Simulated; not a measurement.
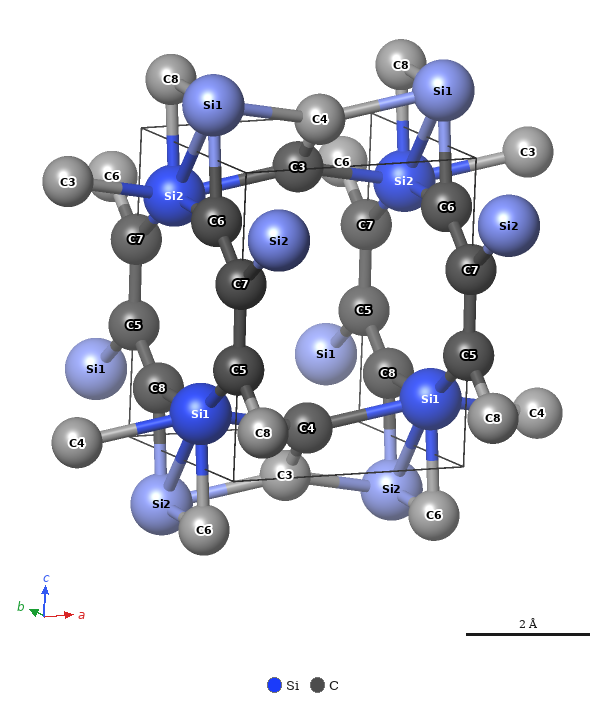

Fig. 1: The input geometry (ball-and-stick view of the cell of the calculation, seen slightly off an axis; neighbours outside the cell are drawn fainter; atoms are numbered from 1 in the order of the input).

**Single-point calculation, with input and output: SiC₃**

The run: single-point calculation of SiC₃ (P-1, 8 atoms in the cell). Method and program: DFT PBE, scalar-relativistic, plane waves, PAW, no spin polarisation.

The structure was made by swapping elements on the sites of another compound; it need not be a known phase. It belongs to a series of runs on one base structure; here: the structure that the rattled Li3N type (P6/mmm, No. 191) fell into. Figures and captions count atoms from 1; the log counts them from 0 in places.

Input file
```yaml
crystal:
  lattice:
    - [4.039786394, 0.0, 0.0]
    - [-0.02082901, 4.5508946474, 0.0]
    - [-0.0235427464, -0.5521429521, 5.2040069764]
  atoms:
    - { symbol: Si, position: [0.9938011649, 0.3206287101, 0.1726684737] }
    - { symbol: Si, position: [0.0061988351, 0.6793712899, 0.8273315263] }
    - { symbol: C, position: [0.4986995259, 0.5906557247, 0.9099548785] }
    - { symbol: C, position: [0.5013004741, 0.4093442753, 0.0900451215] }
    - { symbol: C, position: [0.9996876036, 0.9934288896, 0.3619397043] }
    - { symbol: C, position: [0.9994617645, 0.257432339, 0.8054141775] }
    - { symbol: C, position: [0.0003123964, 0.0065711104, 0.6380602957] }
    - { symbol: C, position: [0.0005382355, 0.742567661, 0.1945858225] }
basis:
  ecutwfc: 420
kpoints:
  mp_grid: { grid: [4, 4, 4] }
hamiltonian:
  xc: pbe
scf:
  occupations: { method: gaussian, width: 0.1 }
  lower_state_search: "off"
output:
  forces: true
  stress: true
  eigenvalues: true
```

Run on 1 thread of Arm Neoverse N1, 24 GiB of memory available, shared host.

Launched with:
```bash
dft run input.yaml --threads 1 --pin off --max-ram 2560MiB --backend cpu --events-out ev --progress --plain --runs-dir out
```

The program's output
```
Engine: dft, aarch64-unknown-linux-gnu
Pseudopotentials: kind: paw
Pseudopotential: Si, paw, valence charge 4, recommended cutoff 420 eV (normal), Si.paw
Pseudopotential: C, paw, valence charge 4, recommended cutoff 420 eV (normal), C.paw
Functional definition: PBE
  parameter kappa = 0.804
  parameter beta = 0.06672455060314922
  exchange = pbe_x(kappa = kappa, mu = beta*pi^2/3)
  correlation = pbe_c(beta = beta)
Crystal: 8 atoms, lattice volume = 95.674 Å³
Basis set: ecut = 420 eV, 1869 PW (Γ), exchange–correlation on 60×64×72 points (8 copies of the dense FFT grid, shifted against one another)
Bands: 24, of which v1, the nominal top of the filled ones, is band 16 counted from 1 (15 counted from 0)
Symmetry: 2 space group operations
Space group: P-1 (ITA 2), of the structure as read, at distance tolerance 4.6e-5 Å
k-points: 36 of 64
Non-local potential: Si, projectors of the file, l = 0: 2, l = 1: 2, l = 2: 2
Non-local potential: C, projectors of the file, l = 0: 2, l = 1: 2, l = 2: 1
PAW form: soft (Blöchl's): semilocal exchange-correlation on the pseudo side does not see the compensation charge
PAW one-centre angular grid: Si, 110 points (default); XC on 64 Gauss nodes
PAW one-centre angular grid: C, 110 points (default); XC on 64 Gauss nodes
Initial density: superposition of atomic densities (neutral atoms: chi_scale 0, normalization atom), corrected by the library's trained network
Initial wavefunctions: pseudopotential atomic-orbital guess
Functional: x = pbe(κ = 0.804, μ = 0.2195149727645171), c = pbe(β = 0.06672455060314922)
SCF iter   1: F=—  HF=-2769.897829 eV  |F-HF|=—  |Δ(HF+E_count)|=         —  Δρ=1.25e-2  dr2=2.43e-1  ethr=1.77e-3  ⟨swp⟩=6.3  Hψ=4781  notcnv=0  defer=11
preconditioner: auto → LDOS  [metal: Δε(μ)=0.028 eV  Ē_g=11.354 eV  σ=0.100 eV  W_gap=0.16  n_scr=18 (ndim 8)  ℏωp=21.5 eV  f_vac=0.052  D(μ)=2.61/eV (n_scr^D=18)  β→1.0]
SCF iter   2: F=—  HF=-2769.862278 eV  |F-HF|=—  |Δ(HF+E_count)|=   3.56e-2  Δρ=6.42e-3  dr2=4.75e-2  ethr=7.61e-4  ⟨swp⟩=2.6  Hψ=1756  notcnv=0  defer=74
SCF iter   3: F=—  HF=-2769.854836 eV  |F-HF|=—  |Δ(HF+E_count)|=   7.44e-3  Δρ=2.08e-3  dr2=8.78e-3  ethr=1.49e-4  ⟨swp⟩=2.0  Hψ=1429  notcnv=0  defer=74
SCF iter   4: F=—  HF=-2769.853694 eV  |F-HF|=—  |Δ(HF+E_count)|=   1.14e-3  Δρ=9.89e-4  dr2=1.81e-3  ethr=2.74e-5  ⟨swp⟩=2.3  Hψ=1277  notcnv=0  defer=74
SCF iter   5: F=—  HF=-2769.853401 eV  |F-HF|=—  |Δ(HF+E_count)|=   2.93e-4  Δρ=3.79e-4  dr2=2.62e-4  ethr=5.64e-6  ⟨swp⟩=2.1  Hψ=1169  notcnv=0  defer=74
SCF iter   6: F=—  HF=-2769.853340 eV  |F-HF|=—  |Δ(HF+E_count)|=   6.16e-5  Δρ=1.33e-4  dr2=2.00e-5  ethr=8.20e-7  ⟨swp⟩=2.5  Hψ=1206  notcnv=0  defer=74
SCF iter   7: F=—  HF=-2769.853384 eV  |F-HF|=—  |Δ(HF+E_count)|=   4.40e-5  Δρ=4.33e-5  dr2=1.81e-6  ethr=6.24e-8  ⟨swp⟩=2.6  Hψ=1363  notcnv=0  defer=74
SCF iter   8: F=—  HF=-2769.853383 eV  |F-HF|=—  |Δ(HF+E_count)|=   2.46e-7  Δρ=1.10e-5  dr2=1.00e-7  ethr=3.13e-10  ⟨swp⟩=9.9  Hψ=4905  notcnv=0
SCF iter   9: F=-2769.853383 eV  HF=-2769.853383 eV  |F-HF|=8.86e-10  |Δ(HF+E_count)|=   1.15e-9  Δρ=1.91e-6  dr2=3.21e-9  ethr=3.13e-10  ⟨swp⟩=5.3  Hψ=3058  notcnv=0
SCF 1 converged in 9 iterations: F = -2769.853383 eV  dr2 = 3.21e-9
  greatest PAW one-centre occupation: 0.696 electrons in one spin orbital (limit 2), on the C atom at site 3 (counted from 0), in its partial waves of l = 0
SCF converged after 9 iterations
Free energy (F): -2769.853383 eV
Harris-Foulkes:  -2769.853383 eV  (|F-HF|=8.86e-10)
Internal energy: -2769.841354 eV  (E = F + TS)
E sigma→0 (E₀):  -2769.847369 eV
Entropy (-TS):   -0.012029 eV (-1.504 meV/atom)
Fermi energy:    5.479233 eV
--- Per-component energies (eV) ---
  E_band       = -40.098117
  E_kinetic    = 615.138748
  E_local      = -1046.661251  (includes V_loc(G=0)·N_el)
  E_nonlocal   = 214.833234
  E_hartree    = 333.610949
  E_xc         = -396.647776
  E_vxc        = -447.831781  (∫ρ·V_xc dr)
  E_paw        = -1619.267990  (= ΣΔE_a)
  E_vpaw       = -42.799353  (= ΣTr[D̂ρ^β])
  E_aug_tail   = 0.000051  (compensation charges beyond the density's cutoff)
  E_ewald      = -870.847319
  E_smearing   = -0.012029  (= −TS)
  E_closure    = 0.000000  (closes the sum)
  Σ components = -2769.853383   (vs F -2769.853383, Δ=0.00e0)
--- Forces (eV/Å), atoms counted from 1 ---
  atom   1  Si     0.01830073     0.09458179    -0.01105013
  atom   2  Si    -0.01830073    -0.09458179     0.01105013
  atom   3  C      0.03258762     0.39107145    -0.37356712
  atom   4  C     -0.03258762    -0.39107145     0.37356712
  atom   5  C     -0.01343151     0.16529685     0.25438572
  atom   6  C      0.01050941     0.28529283     0.15739819
  atom   7  C      0.01343151    -0.16529685    -0.25438572
  atom   8  C     -0.01050941    -0.28529283    -0.15739819
  max |Σ_I F_I| component: 5.55e-17 eV/Å
--- Stress (GPa, compression-positive) ---
       -1.112124      -0.067187      -0.053398
       -0.067187       1.156577      -0.666278
       -0.053398      -0.666285       0.308429
  P = ⅓ Tr σ = 0.1176 GPa (1.176 kbar)
--- Band table (eV; the first three rows and the last of 36) ---
  k-point 0: bands = ["-11.0863", "-8.7649", "-7.8900", "-4.6220", "-3.2714", "-1.8729", "-1.5978", "-1.2647", "-0.5217", "-0.0106", "1.9079", "2.8882", "3.7043", "3.7529", "4.3405", "4.4922", "5.1047", "8.9609", "9.6568", "10.0582", "10.2189", "11.8735", "12.1881", "12.7795"]
  k-point 1: bands = ["-10.8937", "-9.3588", "-7.5297", "-4.4183", "-3.1493", "-2.2861", "-1.7359", "-1.1850", "-1.0594", "1.2808", "2.0307", "2.1540", "3.6413", "4.0145", "4.4950", "4.6317", "5.1253", "8.3240", "9.3746", "9.8130", "10.0411", "11.5241", "12.1546", "13.2486"]
  k-point 2: bands = ["-10.5263", "-9.9750", "-7.3237", "-4.0786", "-3.0525", "-2.7372", "-2.2871", "-1.0820", "-0.5813", "1.6828", "1.9726", "2.2503", "3.4378", "3.5754", "4.5381", "5.0239", "5.5205", "7.5601", "9.4916", "9.9161", "9.9450", "10.6969", "11.5160", "12.9052"]
  k-point 35: bands = ["-9.8448", "-8.5903", "-8.3162", "-7.3765", "-4.0162", "-2.0476", "-1.2925", "-0.4361", "0.9425", "1.1927", "1.2661", "2.3823", "2.5151", "3.8937", "4.6213", "5.9551", "6.8486", "7.9708", "8.9055", "9.6379", "10.0744", "10.5978", "13.3863", "13.7184"]
```

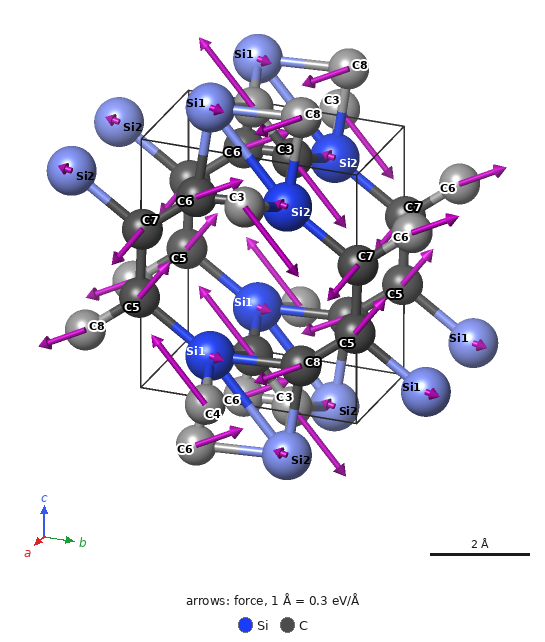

Fig. 2: Forces on the atoms as pink arrows (ball-and-stick view of the cell of the calculation, seen slightly off an axis; neighbours outside the cell are drawn fainter; atoms are numbered from 1 in the order of the input). The largest act on C3, C4 (0.54 eV/Å); C6, C8 (0.33 eV/Å); C5, C7 (0.30 eV/Å). The geometry is not a stationary point of this energy.

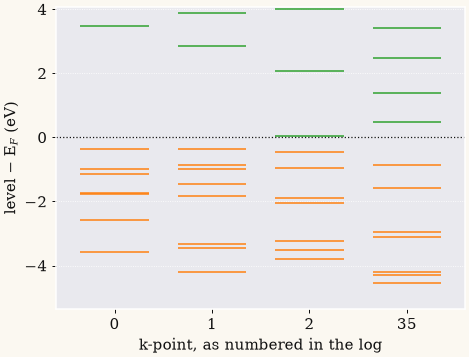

Fig. 3: Kohn–Sham levels near the Fermi level (dotted) at the few k-points that the log prints; levels within 0.02 eV of each other stand side by side. The system is metallic on the full mesh.

Results in brief

| quantity | value |
| --- | --- |
| outcome | converged |
| space group (tolerance 0.01 Å) | P-1 (2) |
| electrons treated | 32 |
| free energy | −2769.8534 eV |
| Fermi energy | 5.479 eV |
| gap on the k-point mesh | none (metallic) |
| pressure | 0.12 GPa |
| largest force (length of the vector) | 0.542 eV/Å |
| wall time | 11 s |
| peak memory | 0.35 GiB |
